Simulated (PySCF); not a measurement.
**Run report: CH7NP2Si, excited-state calculation**

- system: CH7NP2Si
- method: TDDFT B3LYP/aug-pcSseg-1, vertical, gas phase, core orbitals frozen in the response (PySCF 2.14.0)

The geometry comes from this level: GFN2-xTB. It belongs to a series of runs on one base structure; here: B3LYP/aug-pcSseg-1; 1 states; grid level 3.

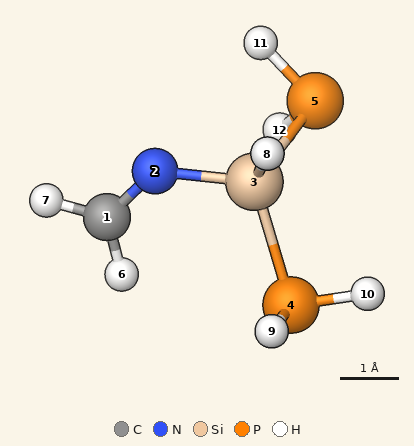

The structure as given in the input (ball-and-stick view, seen at a tilt; atoms are numbered from 1 in the order of the input).

**Summary**

| quantity | value |
| --- | --- |
| outcome | converged |
| total energy | −1069.287592 hartree |
| HOMO | −6.79 eV |
| LUMO | −1.41 eV |
| dipole moment | 1.27 D |
| mean polarisability | 105.34 a.u. |
| lowest singlet excitation | 3.92 eV |
| hardware | 1 CPU thread, shared host |
| wall time | 24 s |
| peak memory | 0.85 GiB |

Settings chosen away from the usual ones: B3LYP/aug-pcSseg-1; 1 states; grid level 3.

**Input file**
```
{"job": {"kind": "uv", "xc": "B3LYP", "basis": "aug-pcSseg-1", "nstates": 1, "ntriplets": 5, "tda": false, "grid": 3}, "charge": 0, "multiplicity": 1}
C     -0.154027     2.093735    -0.286670
N      0.260175     1.261481     0.550963
Si     0.001040    -0.450812     0.604906
P     -1.602449    -1.073665    -0.866267
P      1.925053    -1.522079     0.116042
H     -0.799508     1.842955    -1.135609
H      0.128156     3.137362    -0.183641
H     -0.294309    -0.668040     2.024369
H     -2.641732    -0.725882    -0.022283
H     -1.628672    -2.394563    -0.463954
H      2.713547    -0.585665     0.753515
H      2.093926    -0.915513    -1.117398
```

The first line tells a small driver script what to run in PySCF; the rest is the geometry in Å.

Command:
```bash
OMP_NUM_THREADS=1 python <driver script> task.json out
```

**Output**
```
coarse grid: 11360 points
cycle   1  E = -1069.2177559000  dE =  3.226e-01  |g| = 4.259e-01  |ddm| = 4.271e+00
cycle   2  E = -1069.1165611882  dE =  1.012e-01  |g| = 7.916e-01  |ddm| = 1.331e+00
cycle   3  E = -1069.2588762141  dE = -1.423e-01  |g| = 1.007e-01  |ddm| = 8.179e-01
cycle   4  E = -1069.2611932874  dE = -2.317e-03  |g| = 3.582e-02  |ddm| = 1.913e-01
cycle   5  E = -1069.2615191052  dE = -3.258e-04  |g| = 6.747e-03  |ddm| = 6.831e-02
cycle   6  E = -1069.2615339978  dE = -1.489e-05  |g| = 2.841e-03  |ddm| = 2.344e-02
cycle   7  E = -1069.2615361664  dE = -2.169e-06  |g| = 3.909e-04  |ddm| = 6.474e-03
final grid: 154216 points
cycle   8  E = -1069.2875895031  dE = -1.286e-05  |g| = 3.343e-03  |ddm| = 7.318e-02
cycle   9  E = -1069.2875878987  dE =  1.604e-06  |g| = 4.208e-03  |ddm| = 1.026e-02
cycle  10  E = -1069.2875918146  dE = -3.916e-06  |g| = 1.172e-03  |ddm| = 5.290e-03
cycle  11  E = -1069.2875921047  dE = -2.901e-07  |g| = 1.919e-04  |ddm| = 1.261e-03
cycle  12  E = -1069.2875921136  dE = -8.919e-09  |g| = 4.296e-05  |ddm| = 3.093e-04
cycle  13  E = -1069.2875921140  dE = -4.616e-10  |g| = 1.428e-05  |ddm| = 1.219e-04
```

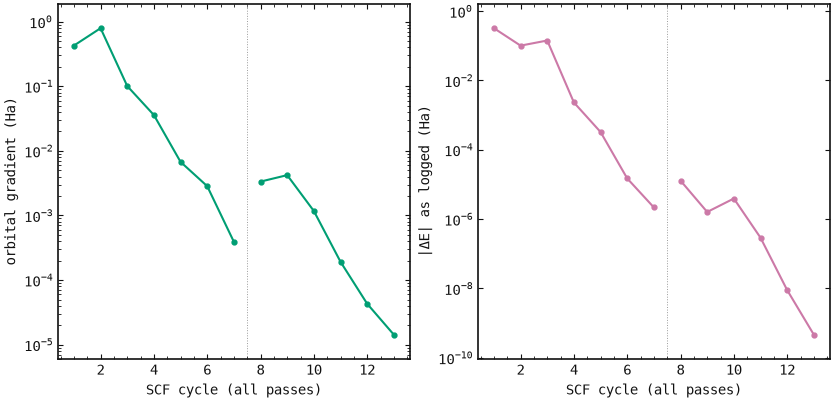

Convergence of the self-consistent field: orbital gradient and size of the energy change against the SCF cycle. The dotted line marks the change from a coarse to the final integration grid. The first 7 cycles use a coarse grid, the final grid takes over at cycle 8, and the field converges after 13 cycles in all.

```
converged SCF energy = -1069.2875921140

Static polarisability (au): isotropic 105.339, principal 86.689 108.171 121.155

Singlet excitations
state   eV       nm        f      main configurations
  1   3.9169    316.5   0.00068   H->L 0.94

Triplet excitations (Tamm-Dancoff, eV): 3.3940 4.5009 5.2409 5.3255 5.3722
```

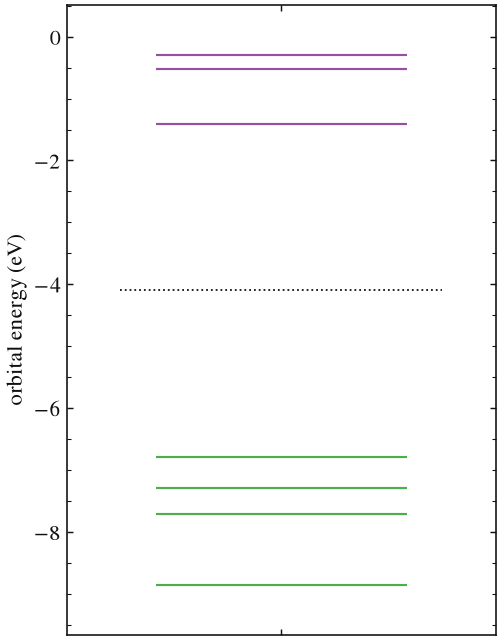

Orbital energies near the frontier; the dotted line parts filled from empty levels, and levels within 0.02 eV of each other stand side by side. Highest filled −6.79 eV, lowest empty −1.41 eV, 5.38 eV apart.

Hardware: one thread of Arm Neoverse V2. The machine was shared with other jobs.
